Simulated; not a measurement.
# BiH4: a trial structure relaxed

Where does this trial cell of BiH4 go when cell and atoms are let free?

Program: an electronic-structure code. Level of theory: DFT PBE, scalar-relativistic, plane waves, PAW. These are calculated values, not measurements.

**1. The starting structure**

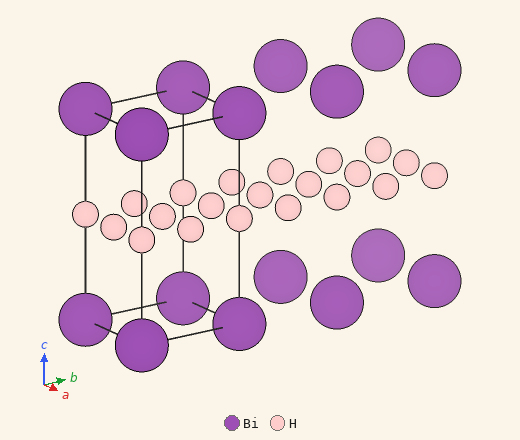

Start, viewed slightly off an axis; bismuth purple, hydrogen pink. 1×3×1 cells are drawn. Atoms on the faces are drawn again on the opposite ones.

Structure file:

```cif
data_structure
_symmetry_space_group_name_H-M 'P6/mmm'
_symmetry_Int_Tables_number 191
_cell_length_a 3.4895
_cell_length_b 3.4895
_cell_length_c 4.8010
_cell_angle_alpha 90.000
_cell_angle_beta 90.000
_cell_angle_gamma 120.000
_cell_volume 50.63
loop_
_atom_site_label
_atom_site_type_symbol
_atom_site_symmetry_multiplicity
_atom_site_Wyckoff_symbol
_atom_site_fract_x
_atom_site_fract_y
_atom_site_fract_z
_atom_site_occupancy
Bi1 Bi 1 a 0.00000 0.00000 0.00000 1
H1 H 3 g 0.50000 0.00000 0.50000 1
H2 H 1 b 0.00000 0.00000 0.50000 1
```

Recipe of the guess: random cell by space group and Wyckoff sites (P6/mmm, No. 191). Its size is a rough estimate.

**2. A first look at the guess**

Contents of input.yaml:

```yaml
crystal:
  lattice:
    - [3.48949102, 0.0, 0.0]
    - [-1.74474551, 3.02198787, 0.0]
    - [0.0, 0.0, 4.80100024]
  atoms:
    - { symbol: Bi, position: [0.0, 0.0, 0.0] }
    - { symbol: H, position: [0.5, 0.0, 0.5] }
    - { symbol: H, position: [0.0, 0.5, 0.5] }
    - { symbol: H, position: [0.5, 0.5, 0.5] }
    - { symbol: H, position: [0.0, 0.0, 0.5] }
basis:
  ecutwfc: 420
kpoints:
  mp_grid: { grid: [6, 6, 4] }
hamiltonian:
  xc: pbe
scf:
  occupations: { method: gaussian, width: 0.1 }
  lower_state_search: "off"
output:
  forces: true
  stress: true
  eigenvalues: true
```

Launch:

```bash
dft run input.yaml --threads 1 --pin off --max-ram 2048MiB --backend cpu --events-out ev --progress --plain --runs-dir out
```

What it wrote, shortened:

```text
Warning: RAYON_NUM_THREADS=1 ignored (pool sized by the plan → 1); use --threads N
[...]
Pseudopotentials: kind: paw
Pseudopotential: Bi, paw, valence charge 15, recommended cutoff 420 eV (normal), Bi.paw
Pseudopotential: H, paw, valence charge 1, recommended cutoff 420 eV (normal), H.paw
Functional definition: PBE
[...]
Crystal: 5 atoms, lattice volume = 50.628 Å³
Basis set: ecut = 420 eV, 983 PW (Γ), exchange–correlation on 48×48×72 points (8 copies of the dense FFT grid, shifted against one another)
Bands: 15, of which v1, the nominal top of the filled ones, is band 10 counted from 1 (9 counted from 0)
Symmetry: 24 space group operations
Space group: P6/mmm (ITA 191), of the structure as read, at distance tolerance 3.7e-5 Å
[...]
Entropy (-TS):   -0.008770 eV (-1.754 meV/atom)
Fermi energy:    7.342534 eV
[...]
--- Forces (eV/Å), atoms counted from 1 ---
  atom   1  Bi     0.00000000    -0.00000000     0.00000000
  atom   2  H      0.00000000     0.00000000     0.00000000
  atom   3  H      0.00000000     0.00000000     0.00000000
  atom   4  H     -0.00000000     0.00000000     0.00000000
  atom   5  H      0.00000000    -0.00000000     0.00000000
[...]
--- Stress (GPa, compression-positive) ---
      -11.831114       0.000000       0.000000
        0.000000     -11.831114       0.000000
        0.000000       0.000000      -1.073124
  P = ⅓ Tr σ = -8.2451 GPa (-82.451 kbar)
--- Band table (eV; the first three rows and the last of 21) ---
  k-point 0: bands = ["-15.7849", "-15.7542", "-15.7542", "-15.6710", "-15.6710", "-5.7193", "-0.4066", "4.7593", "9.7227", "10.4056", "10.4056", "11.6469", "11.6469", "16.2375", "17.9273"]
[...]
```

It took 1.1 s on 1 thread of Arm Neoverse V1, shared host; peak memory 0.28 GiB.

From the probe: pressure -8.2 GPa, largest force 0.00 eV/Å, gap on this mesh none (metal). A cheap, loose relaxation comes first.

**3. A loose first relaxation**

Changes to input.yaml since step 2:

```diff
@@ -24 +24,6 @@
   eigenvalues: true
+relax:
+  adjacent_minimum: "off"
+  f_tol: 0.04
+  max_steps: 70
+  cell: { stress_tol: 0.4 }
```

Launch:

```bash
dft run input.yaml --threads 1 --pin off --max-ram 2048MiB --backend cpu --events-out ev --progress --plain --runs-dir out
```

What it wrote:

```text
Warning: RAYON_NUM_THREADS=1 ignored (pool sized by the plan → 1); use --threads N
Engine: dft, aarch64-unknown-linux-gnu
[... 4 set-up lines as earlier in the session ...]
  parameter kappa = 0.804
  parameter beta = 0.06672455060314922
  exchange = pbe_x(kappa = kappa, mu = beta*pi^2/3)
  correlation = pbe_c(beta = beta)
Crystal: 5 atoms, lattice volume = 50.628 Å³
Basis set: ecut = 420 eV, 983 PW (Γ), exchange–correlation on 48×48×72 points (8 copies of the dense FFT grid, shifted against one another)
Bands: 15, of which v1, the nominal top of the filled ones, is band 10 counted from 1 (9 counted from 0)
[... 2 set-up lines as earlier in the session ...]
k-points: 21 of 144
Non-local potential: Bi, projectors of the file, l = 0: 2, l = 1: 2, l = 2: 2, l = 3: 2
Non-local potential: H, projectors of the file, l = 0: 2, l = 1: 1
PAW form: soft (Blöchl's): semilocal exchange-correlation on the pseudo side does not see the compensation charge
PAW one-centre angular grid: Bi, 590 points (default); XC on 64 Gauss nodes
PAW one-centre angular grid: H, 110 points (default); XC on 64 Gauss nodes
Initial density: superposition of atomic densities (neutral atoms: chi_scale 0, normalization atom), corrected by the library's trained network
Initial wavefunctions: pseudopotential atomic-orbital guess
Functional: x = pbe(κ = 0.804, μ = 0.2195149727645171), c = pbe(β = 0.06672455060314922)
SCF iter   1: F=—  HF=-12454.842890 eV  |F-HF|=—  |Δ(HF+E_count)|=         —  Δρ=5.01e-3  dr2=1.86e-2  ethr=1.77e-3  ⟨swp⟩=5.5  Hψ=1648  notcnv=0
preconditioner: auto → none  [insulator: Δε(μ)=0.240 eV  Ē_g=9.945 eV  σ=0.100 eV  W_gap=0.57  n_scr=8 (ndim 8)  ℏωp=15.7 eV  f_vac=0.000  D(μ)=1.80/eV (n_scr^D=20)  ε∞_Penn≈3.5]
SCF iter   2: F=—  HF=-12454.840447 eV  |F-HF|=—  |Δ(HF+E_count)|=   2.44e-3  Δρ=2.15e-3  dr2=7.39e-3  ethr=9.80e-5  ⟨swp⟩=1.7  Hψ=522  notcnv=0  defer=4
SCF iter   3: F=—  HF=-12454.839126 eV  |F-HF|=—  |Δ(HF+E_count)|=   1.32e-3  Δρ=1.15e-3  dr2=6.50e-4  ethr=3.89e-5  ⟨swp⟩=2.0  Hψ=329  notcnv=0  defer=4
SCF iter   4: F=—  HF=-12454.839271 eV  |F-HF|=—  |Δ(HF+E_count)|=   1.44e-4  Δρ=3.02e-4  dr2=3.47e-5  ethr=3.42e-6  ⟨swp⟩=1.1  Hψ=296  notcnv=0  defer=4
SCF iter   5: F=—  HF=-12454.839303 eV  |F-HF|=—  |Δ(HF+E_count)|=   3.26e-5  Δρ=7.86e-5  dr2=1.63e-6  ethr=1.83e-7  ⟨swp⟩=2.2  Hψ=369  notcnv=0  defer=4
SCF iter   6: F=-12454.839307 eV  HF=-12454.839307 eV  |F-HF|=1.76e-8  |Δ(HF+E_count)|=   3.73e-6  Δρ=8.28e-6  dr2=3.32e-8  ethr=5.26e-10  ⟨swp⟩=6.8  Hψ=1640  notcnv=0
SCF 1 converged in 6 iterations: F = -12454.839307 eV  dr2 = 3.32e-8
relax step   1: F+E_penalty+E_count = -12454.83930679 eV  Δ(F+E_penalty+E_count) = +0.000e0 eV  max|allowed force component| = 7.889e-32 eV/Å  Δτ_max = 0.0000 Å  P = -8.245 GPa  Ω = 50.628 Å³  (6 SCF iters, dr2 threshold 1.00e-7 eV, accepted)
Crystal: 5 atoms, lattice volume = 45.673 Å³
Basis set: ecut = 420 eV, 915 PW (Γ), exchange–correlation on 48×48×72 points (8 copies of the dense FFT grid, shifted against one another)
Initial density: handed on by an earlier stage of this run
Initial wavefunctions: those handed on with the density
iter 1 solved again at ethr=3.29e-5 eV; its pass at ethr=3.10e-3 eV (dr2=6.25e-3 eV) is discarded
SCF iter   1: F=—  HF=-12455.116311 eV  |F-HF|=—  |Δ(HF+E_count)|=         —  Δρ=3.40e-3  dr2=6.13e-3  ethr=3.29e-5  ⟨swp⟩=2.0  Hψ=2395  notcnv=0
preconditioner: auto → none  [metal: Δε(μ)=0.035 eV  Ē_g=19.793 eV  σ=0.100 eV  W_gap=0.19  n_scr=8 (ndim 8)  ℏωp=23.9 eV  f_vac=0.000  D(μ)=1.69/eV (n_scr^D=20)]
SCF iter   2: F=—  HF=-12455.115382 eV  |F-HF|=—  |Δ(HF+E_count)|=   9.30e-4  Δρ=1.51e-3  dr2=8.31e-4  ethr=3.23e-5  ⟨swp⟩=1.0  Hψ=315  notcnv=0
SCF iter   3: F=—  HF=-12455.115308 eV  |F-HF|=—  |Δ(HF+E_count)|=   7.40e-5  Δρ=4.73e-4  dr2=1.39e-4  ethr=4.38e-6  ⟨swp⟩=1.8  Hψ=356  notcnv=0
SCF iter   4: F=—  HF=-12455.115263 eV  |F-HF|=—  |Δ(HF+E_count)|=   4.47e-5  Δρ=7.56e-5  dr2=1.72e-6  ethr=7.31e-7  ⟨swp⟩=1.6  Hψ=344  notcnv=0
iter 5 did not close the SCF: its close was put off for the readings that it lacked (scf_convergence_deferred on its scf_iter line)
SCF iter   5: F=-12455.115263 eV  HF=-12455.115263 eV  |F-HF|=5.89e-9  |Δ(HF+E_count)|=   2.50e-7  Δρ=1.24e-5  dr2=4.19e-8  ethr=9.05e-9  ⟨swp⟩=2.4  Hψ=453  notcnv=0
SCF iter   6: F=-12455.115263 eV  HF=-12455.115263 eV  |F-HF|=2.23e-9  |Δ(HF+E_count)|=   1.16e-8  Δρ=2.39e-6  dr2=2.50e-9  ethr=2.21e-10  ⟨swp⟩=3.0  Hψ=1390  notcnv=0
SCF 2 converged in 6 iterations: F = -12455.115263 eV  dr2 = 2.50e-9
relax step   2: F+E_penalty+E_count = -12455.11526326 eV  Δ(F+E_penalty+E_count) = -2.760e-1 eV  max|allowed force component| = 1.068e-31 eV/Å  Δτ_max = 0.0000 Å  P = -3.111 GPa  Ω = 45.673 Å³  energy of the carried Pulay correction = +3.702e-3 eV  (6 SCF iters, dr2 threshold 5.00e-7 eV, accepted)
Crystal: 5 atoms, lattice volume = 42.439 Å³
Basis set: ecut = 420 eV, 833 PW (Γ), exchange–correlation on 48×48×72 points (8 copies of the dense FFT grid, shifted against one another)
iter 1 solved again at ethr=8.70e-5 eV; its pass at ethr=3.10e-3 eV (dr2=1.65e-2 eV) is discarded
SCF iter   1: F=—  HF=-12455.188054 eV  |F-HF|=—  |Δ(HF+E_count)|=         —  Δρ=4.73e-3  dr2=1.64e-2  ethr=8.70e-5  ⟨swp⟩=1.5  Hψ=2351  notcnv=0
preconditioner: auto → none  [metal: Δε(μ)=0.113 eV  Ē_g=20.254 eV  σ=0.100 eV  W_gap=0.47  n_scr=8 (ndim 8)  ℏωp=24.8 eV  f_vac=0.000  D(μ)=0.65/eV (n_scr^D=2)]
SCF iter   2: F=—  HF=-12455.185181 eV  |F-HF|=—  |Δ(HF+E_count)|=   2.87e-3  Δρ=1.72e-3  dr2=8.25e-4  ethr=8.61e-5  ⟨swp⟩=1.0  Hψ=316  notcnv=0
SCF iter   3: F=—  HF=-12455.185253 eV  |F-HF|=—  |Δ(HF+E_count)|=   7.11e-5  Δρ=6.79e-4  dr2=1.21e-4  ethr=4.34e-6  ⟨swp⟩=1.3  Hψ=333  notcnv=0
SCF iter   4: F=—  HF=-12455.185319 eV  |F-HF|=—  |Δ(HF+E_count)|=   6.66e-5  Δρ=8.33e-5  dr2=3.26e-6  ethr=6.38e-7  ⟨swp⟩=2.1  Hψ=421  notcnv=0
iter 5 did not close the SCF: its close was put off for the readings that it lacked (scf_convergence_deferred on its scf_iter line)
SCF iter   5: F=-12455.185319 eV  HF=-12455.185319 eV  |F-HF|=7.97e-9  |Δ(HF+E_count)|=   6.30e-7  Δρ=1.77e-5  dr2=7.04e-8  ethr=1.72e-8  ⟨swp⟩=2.0  Hψ=460  notcnv=0
SCF iter   6: F=-12455.185319 eV  HF=-12455.185319 eV  |F-HF|=1.87e-10  |Δ(HF+E_count)|=   2.23e-8  Δρ=3.46e-6  dr2=3.63e-9  ethr=3.70e-10  ⟨swp⟩=3.3  Hψ=1134  notcnv=0
SCF 3 converged in 6 iterations: F = -12455.185319 eV  dr2 = 3.63e-9
relax step   3: F+E_penalty+E_count = -12455.18531863 eV  Δ(F+E_penalty+E_count) = -7.006e-2 eV  max|allowed force component| = 3.024e-31 eV/Å  Δτ_max = 0.0000 Å  P = +3.600 GPa  Ω = 42.439 Å³  energy of the carried Pulay correction = +6.103e-3 eV  (6 SCF iters, dr2 threshold 5.00e-7 eV, accepted)
Crystal: 5 atoms, lattice volume = 44.363 Å³
Basis set: ecut = 420 eV, 881 PW (Γ), exchange–correlation on 48×48×72 points (8 copies of the dense FFT grid, shifted against one another)
iter 1 solved again at ethr=1.60e-5 eV; its pass at ethr=3.10e-3 eV (dr2=3.03e-3 eV) is discarded
SCF iter   1: F=—  HF=-12455.204196 eV  |F-HF|=—  |Δ(HF+E_count)|=         —  Δρ=2.09e-3  dr2=3.10e-3  ethr=1.60e-5  ⟨swp⟩=2.5  Hψ=2396  notcnv=0
preconditioner: auto → none  [insulator: Δε(μ)=0.167 eV  Ē_g=20.034 eV  σ=0.100 eV  W_gap=0.64  n_scr=8 (ndim 8)  ℏωp=24.3 eV  f_vac=0.000  D(μ)=0.85/eV (n_scr^D=2)  ε∞_Penn≈2.5]
SCF iter   2: F=—  HF=-12455.203657 eV  |F-HF|=—  |Δ(HF+E_count)|=   5.39e-4  Δρ=8.24e-4  dr2=2.47e-4  ethr=1.60e-5  ⟨swp⟩=1.0  Hψ=315  notcnv=0
SCF iter   3: F=—  HF=-12455.203660 eV  |F-HF|=—  |Δ(HF+E_count)|=   2.73e-6  Δρ=2.56e-4  dr2=2.72e-5  ethr=1.30e-6  ⟨swp⟩=1.2  Hψ=327  notcnv=0
iter 4 did not close the SCF: its close was put off for the readings that it lacked (scf_convergence_deferred on its scf_iter line)
SCF iter   4: F=-12455.203659 eV  HF=-12455.203659 eV  |F-HF|=1.60e-7  |Δ(HF+E_count)|=   8.84e-7  Δρ=3.99e-5  dr2=3.26e-7  ethr=1.43e-7  ⟨swp⟩=1.8  Hψ=346  notcnv=0
iter 5 did not close the SCF: its close was put off for the readings that it lacked (scf_convergence_deferred on its scf_iter line)
SCF iter   5: F=-12455.203659 eV  HF=-12455.203659 eV  |F-HF|=2.57e-8  |Δ(HF+E_count)|=   1.62e-7  Δρ=9.57e-6  dr2=3.92e-8  ethr=1.72e-9  ⟨swp⟩=2.1  Hψ=509  notcnv=0
SCF iter   6: F=-12455.203659 eV  HF=-12455.203659 eV  |F-HF|=3.64e-10  |Δ(HF+E_count)|=   2.38e-9  Δρ=2.12e-6  dr2=1.78e-9  ethr=2.06e-10  ⟨swp⟩=3.1  Hψ=1124  notcnv=0
SCF 4 converged in 6 iterations: F = -12455.203659 eV  dr2 = 1.78e-9
relax step   4: F+E_penalty+E_count = -12455.20365896 eV  Δ(F+E_penalty+E_count) = -1.834e-2 eV  max|allowed force component| = 3.944e-32 eV/Å  Δτ_max = 0.0000 Å  P = -0.375 GPa  Ω = 44.363 Å³  energy of the carried Pulay correction = +4.485e-3 eV  (6 SCF iters, dr2 threshold 5.00e-7 eV, accepted)
Crystal: 5 atoms, lattice volume = 44.399 Å³
iter 1 solved again at ethr=2.08e-6 eV; its pass at ethr=3.10e-3 eV (dr2=3.95e-4 eV) is discarded
SCF iter   1: F=—  HF=-12455.205176 eV  |F-HF|=—  |Δ(HF+E_count)|=         —  Δρ=5.23e-4  dr2=4.43e-4  ethr=2.08e-6  ⟨swp⟩=2.0  Hψ=2199  notcnv=0
preconditioner: auto → none  [metal: Δε(μ)=0.040 eV  Ē_g=20.040 eV  σ=0.100 eV  W_gap=0.22  n_scr=8 (ndim 8)  ℏωp=24.3 eV  f_vac=0.000  D(μ)=0.87/eV (n_scr^D=2)]
SCF iter   2: F=—  HF=-12455.205097 eV  |F-HF|=—  |Δ(HF+E_count)|=   7.97e-5  Δρ=1.75e-4  dr2=8.55e-6  ethr=2.08e-6  ⟨swp⟩=1.5  Hψ=330  notcnv=0
SCF iter   3: F=—  HF=-12455.205099 eV  |F-HF|=—  |Δ(HF+E_count)|=   2.51e-6  Δρ=8.05e-5  dr2=1.77e-6  ethr=4.50e-8  ⟨swp⟩=1.7  Hψ=343  notcnv=0
iter 4 did not close the SCF: its close was put off for the readings that it lacked (scf_convergence_deferred on its scf_iter line)
SCF iter   4: F=-12455.205100 eV  HF=-12455.205100 eV  |F-HF|=1.69e-8  |Δ(HF+E_count)|=   1.06e-6  Δρ=7.24e-6  dr2=2.71e-8  ethr=9.33e-9  ⟨swp⟩=2.2  Hψ=402  notcnv=0
iter 5 did not close the SCF: its close was put off for the readings that it lacked (scf_convergence_deferred on its scf_iter line)
SCF iter   5: F=-12455.205100 eV  HF=-12455.205100 eV  |F-HF|=1.73e-10  |Δ(HF+E_count)|=   8.08e-9  Δρ=1.94e-6  dr2=6.81e-10  ethr=1.43e-10  ⟨swp⟩=2.4  Hψ=506  notcnv=0
SCF iter   6: F=-12455.205100 eV  HF=-12455.205100 eV  |F-HF|=8.00e-11  |Δ(HF+E_count)|=  3.02e-10  Δρ=3.49e-7  dr2=1.17e-10  ethr=3.58e-12  ⟨swp⟩=1.0  Hψ=826  notcnv=0
SCF 5 converged in 6 iterations: F = -12455.205100 eV  dr2 = 1.17e-10
relax step   5: F+E_penalty+E_count = -12455.20510029 eV  Δ(F+E_penalty+E_count) = -1.441e-3 eV  max|allowed force component| = 5.259e-31 eV/Å  Δτ_max = 0.0000 Å  P = -0.084 GPa  Ω = 44.399 Å³  energy of the carried Pulay correction = +4.380e-3 eV  (6 SCF iters, dr2 threshold 5.00e-7 eV, accepted)
Initial wavefunctions: pseudopotential atomic-orbital guess (no wavefunctions were taken with the density)
iter 1 solved again at ethr=1.53e-7 eV; its pass at ethr=3.10e-3 eV (dr2=2.92e-5 eV) is discarded
SCF iter   1: F=—  HF=-12455.201165 eV  |F-HF|=—  |Δ(HF+E_count)|=         —  Δρ=3.88e-4  dr2=6.43e-6  ethr=1.53e-7  ⟨swp⟩=3.3  Hψ=2501  notcnv=0
preconditioner: auto → none  [metal: Δε(μ)=0.040 eV  Ē_g=20.034 eV  σ=0.100 eV  W_gap=0.22  n_scr=8 (ndim 8)  ℏωp=24.3 eV  f_vac=0.000  D(μ)=0.83/eV (n_scr^D=2)]
SCF iter   2: F=—  HF=-12455.201302 eV  |F-HF|=—  |Δ(HF+E_count)|=   1.36e-4  Δρ=1.93e-4  dr2=1.21e-6  ethr=3.38e-8  ⟨swp⟩=2.5  Hψ=450  notcnv=0
SCF iter   3: F=—  HF=-12455.201349 eV  |F-HF|=—  |Δ(HF+E_count)|=   4.71e-5  Δρ=2.58e-5  dr2=7.54e-8  ethr=6.34e-9  ⟨swp⟩=2.0  Hψ=404  notcnv=0
iter 4 did not close the SCF: its close was put off for the readings that it lacked (scf_convergence_deferred on its scf_iter line)
SCF iter   4: F=-12455.201349 eV  HF=-12455.201349 eV  |F-HF|=8.59e-10  |Δ(HF+E_count)|=   7.14e-7  Δρ=1.98e-6  dr2=8.61e-10  ethr=3.97e-10  ⟨swp⟩=3.0  Hψ=522  notcnv=0
iter 5 did not close the SCF: its close was put off for the readings that it lacked (scf_convergence_deferred on its scf_iter line)
SCF iter   5: F=-12455.201349 eV  HF=-12455.201349 eV  |F-HF|=5.09e-11  |Δ(HF+E_count)|=  9.93e-10  Δρ=5.50e-7  dr2=9.14e-11  ethr=4.53e-12  ⟨swp⟩=2.3  Hψ=506  notcnv=0
SCF iter   6: F=-12455.201349 eV  HF=-12455.201349 eV  |F-HF|=5.46e-12  |Δ(HF+E_count)|=  2.36e-11  Δρ=8.12e-8  dr2=1.32e-12  ethr=1.00e-12  ⟨swp⟩=2.0  Hψ=974  notcnv=0
SCF 6 converged in 6 iterations: F = -12455.201349 eV  dr2 = 1.32e-12
relax step   6: F+E_penalty+E_count = -12455.20134936 eV  Δ(F+E_penalty+E_count) = +3.751e-3 eV  max|allowed force component| = 3.024e-31 eV/Å  Δτ_max = 0.0000 Å  P = -0.092 GPa  Ω = 44.399 Å³  stress off target by 2.75e-1 GPa  SCF on the basis re-selected at this cell (its energy is not comparable with the rows above)  (6 SCF iters)
basis re-selected at this cell: Δ(F+E_penalty+E_count) = +3.751e-3 eV, ΔP = -0.008 GPa vs the last step (what re-selecting the basis moved, of the pressure what is left beyond the Pulay correction that the steps carried, after the strain that the cell walked since its last selection, with what the two solves' SCF thresholds leave and, on support functions, any second-order correction that the steps lacked; it is no measure of the basis error at this ecutwfc). This SCF's stress stands 2.75e-1 GPa from its target on what of the cell is left free (relax.cell.stress_tol is 4.00e-1 GPa) and its largest allowed force component is 3.02e-31 eV/Å (relax.f_tol is 4.00e-2 eV/Å): within both
SCF converged after 6 iterations
Free energy (F): -12455.201349 eV
Harris-Foulkes:  -12455.201349 eV  (|F-HF|=5.46e-12)
Internal energy: -12455.197212 eV  (E = F + TS)
E sigma→0 (E₀):  -12455.199281 eV
Entropy (-TS):   -0.004137 eV (-0.827 meV/atom)
Fermi energy:    8.944021 eV
--- Per-component energies (eV) ---
  E_band       = -112.529147
  E_kinetic    = 350.117174
  E_local      = -1610.346919  (includes V_loc(G=0)·N_el)
  E_nonlocal   = 564.762743
  E_hartree    = 529.559586
  E_xc         = -185.464214
  E_vxc        = -188.689544  (∫ρ·V_xc dr)
  E_paw        = -10664.346197  (= ΣΔE_a)
  E_vpaw       = -287.488045  (= ΣTr[D̂ρ^β])
  E_aug_tail   = -0.003760  (compensation charges beyond the density's cutoff)
  E_ewald      = -1439.475626
  E_smearing   = -0.004137  (= −TS)
  E_closure    = 0.000000  (closes the sum)
  Σ components = -12455.201349   (vs F -12455.201349, Δ=0.00e0)
--- Forces (eV/Å), atoms counted from 1 ---
  atom   1  Bi     0.00000000    -0.00000000     0.00000000
  atom   2  H      0.00000000     0.00000000     0.00000000
  atom   3  H      0.00000000    -0.00000000     0.00000000
  atom   4  H      0.00000000     0.00000000     0.00000000
  atom   5  H      0.00000000     0.00000000     0.00000000
  max |Σ_I F_I| component: 6.25e-31 eV/Å
--- Stress (GPa, compression-positive) ---
       -0.000569       0.000000       0.000000
        0.000000      -0.000569       0.000000
        0.000000       0.000000      -0.274657
  P = ⅓ Tr σ = -0.0919 GPa (-0.919 kbar)
--- Band table (eV; the first three rows and the last of 21) ---
  k-point 0: bands = ["-14.3256", "-14.3256", "-14.3124", "-14.0734", "-14.0734", "-5.1741", "-0.4524", "5.3430", "13.1386", "13.6569", "13.6569", "15.4563", "15.4563", "18.5790", "22.0162"]
  k-point 1: bands = ["-14.3256", "-14.3256", "-14.3089", "-14.0736", "-14.0736", "-4.9229", "-1.3631", "6.9380", "13.0993", "13.6559", "13.6559", "15.6199", "15.6199", "17.3294", "18.7983"]
  k-point 2: bands = ["-14.3255", "-14.3255", "-14.3053", "-14.0738", "-14.0738", "-4.5673", "-2.2108", "8.9552", "13.0868", "13.6556", "13.6556", "14.2964", "15.8059", "15.8059", "19.0964"]
  k-point 20: bands = ["-14.1860", "-14.1860", "-14.1804", "-14.1804", "-14.0757", "-0.3236", "3.3804", "4.4791", "4.4791", "5.7731", "5.7731", "13.5010", "17.1130", "18.7987", "18.7987"]
--- Relaxed structure (5 steps of the walk, 5 accepted, 1 SCFs on fresh bases) ---
  F+E_penalty+E_count = -12455.20134936 eV   max|allowed force component| = 3.024e-31 eV/Å   (the final SCF, on the basis selected at the relaxed cell)
  cell:  # Å, volume = 44.3990 Å³
    - [3.204371977105735, -3.027767180595441e-35, 0.0]
    - [-1.6021859885528675, 2.7750675353485343, 0.0]
    - [0.0, 0.0, 4.992948835548593]
  atoms:
    - { symbol: Bi, position: [1.832431548354288e-36, -1.8642020094659906e-35, 0.0] }
    - { symbol: H, position: [0.49999999999999994, 6.854355040369055e-36, 0.4999999999999999] }
    - { symbol: H, position: [0.0, 0.49999999999999994, 0.4999999999999999] }
    - { symbol: H, position: [0.49999999999999994, 0.49999999999999994, 0.4999999999999999] }
    - { symbol: H, position: [1.9774098832920983e-35, 4.593081737099604e-36, 0.4999999999999999] }
```

It took 7.2 s on 1 thread of Arm Neoverse V1, shared host; peak memory 0.3 GiB.

Step by step:

| step | energy from step 1 (eV/cell) | largest force component (eV/Å) | pressure (GPa) | volume (Å³) |
| --- | --- | --- | --- | --- |
| 1 | 0.0000 | 0.0000 | -8.25 | 50.63 |
| 2 | -0.2760 | 0.0000 | -3.11 | 45.67 |
| 3 | -0.3460 | 0.0000 | 3.60 | 42.44 |
| 4 | -0.3644 | 0.0000 | -0.37 | 44.36 |
| 5 | -0.3658 | 0.0000 | -0.08 | 44.40 |
| 6 | -0.3620 | 0.0000 | -0.09 | 44.40 |

Step 1 is the start. Step 6 repeats the geometry before it on a plane-wave basis chosen anew for that cell, so its energy need not be comparable with the rows above.

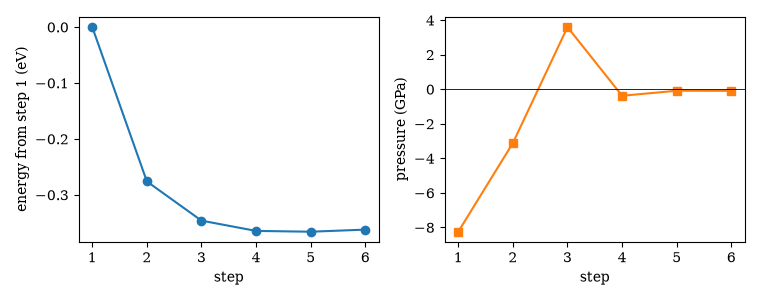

Energy and pressure along the relaxation.

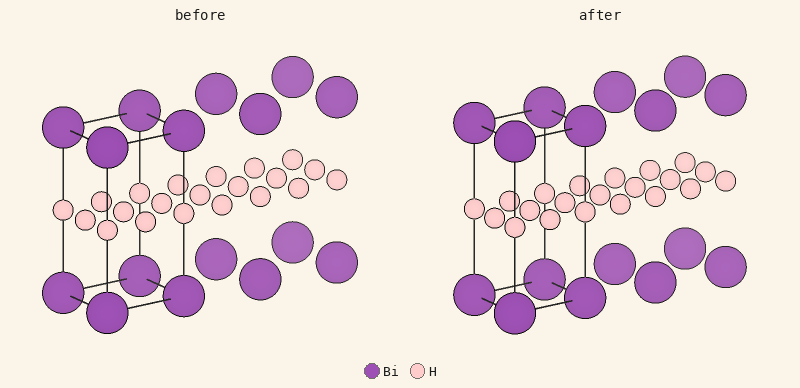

Before and after, at one scale.

|  | before | after | change |
| --- | --- | --- | --- |
| a (Å) | 3.489 | 3.204 | -8.2 % |
| b (Å) | 3.489 | 3.204 | -8.2 % |
| c (Å) | 4.801 | 4.993 | +4.0 % |
| volume (Å³/atom) | 10.13 | 8.88 | -12.3 % |
| shortest distance (Å) | 1.745 | 1.602 | -8.2 % |
| space group (0.01 Å) | P6/mmm | P6/mmm | same |

Forces and stress were held to the start's 24 operations: a distortion of lower symmetry was not tested.

(Continued in part 2 of 3.)
